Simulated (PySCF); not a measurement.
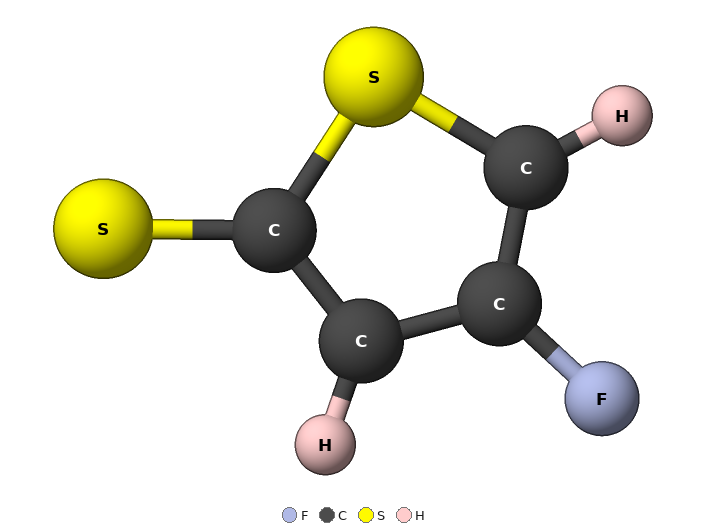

State: charge −1, singlet. The computed structure is the end point of a GFN2-xTB optimisation. No frequency run is at hand to confirm it as a minimum. Method: PBE0/def2-SVPD, gas phase (PySCF 2.14.0).

**What is the HOMO energy (Kohn–Sham orbital)?**

−0.72 eV.

**Give the mean static polarisability at this level.**

106.4 bohr³.

Timing: the TDDFT PBE0/def2-SVPD run behind this (9 atoms in its input) took 48 s on one thread (processor not recorded).
